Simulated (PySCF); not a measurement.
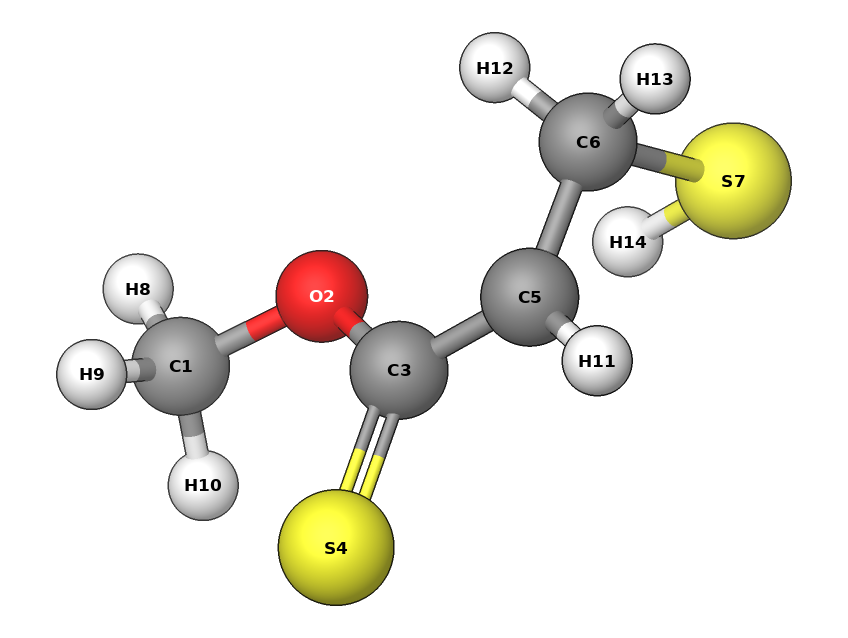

Charge 0, doublet. The computed structure is the end point of a GFN2-xTB optimisation. No frequency run is at hand to confirm it as a minimum. Method: UKS B3LYP, pcH-1 on C H O S, non-relativistic (PySCF 2.14.0).

Give the isotropic hyperfine couplings (Fermi-contact term alone) of C1, O2, C3, S4, C5, C6, S7, H8, H9, H10, H11, H12, H13, H14.

| atom | isotope | a_iso (MHz) |
| --- | --- | --- |
| C1 | 13C | −0.9 |
| O2 | 17O | 2.0 |
| C3 | 13C | −34.4 |
| S4 | 33S | 10.2 |
| C5 | 13C | 46.7 |
| C6 | 13C | −17.6 |
| S7 | 33S | 10.3 |
| H8 | 1H | −0.1 |
| H9 | 1H | 6.4 |
| H10 | 1H | 6.3 |
| H11 | 1H | −37.3 |
| H12 | 1H | 8.3 |
| H13 | 1H | 17.7 |
| H14 | 1H | −3.5 |

The run warned: orbitally degenerate or nearly so: second-order g, spin-orbit hyperfine and D do not apply.

Run time: the PySCF run behind this (14 atoms in its input) took 64 s (wall time) on one thread of Arm Neoverse V2, with a peak memory of 1 GiB. The host was shared with other jobs.
